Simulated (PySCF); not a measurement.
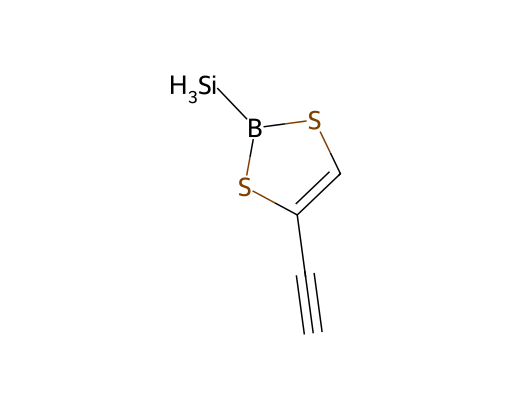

Computed geometry: GFN2-xTB optimisation. No frequency run is at hand to confirm it as a minimum. Level of theory: PBE0/def2-SVPD, gas phase (PySCF 2.14.0). Excitations: vertical, linear response.

> Estimate the HOMO–LUMO gap.

5.49 eV.

> Estimate the mean static polarisability.

130.9 bohr³.

> What is the brightest of the 8 lowest singlets?

6.01 eV.

> What is the lowest vertical singlet excitation?

4.67 eV.

The geometry is semi-empirical. Around B, Si such bond lengths and angles can be off by a tenth of an ångström or more and by several degrees, and values that hang on the shape move with them.

Cost: the TDDFT PBE0/def2-SVPD run behind this (13 atoms in its input) took 47 s (wall time) on one thread of Arm Neoverse V1, with a peak memory of 0.82 GiB. The host was shared with other jobs.
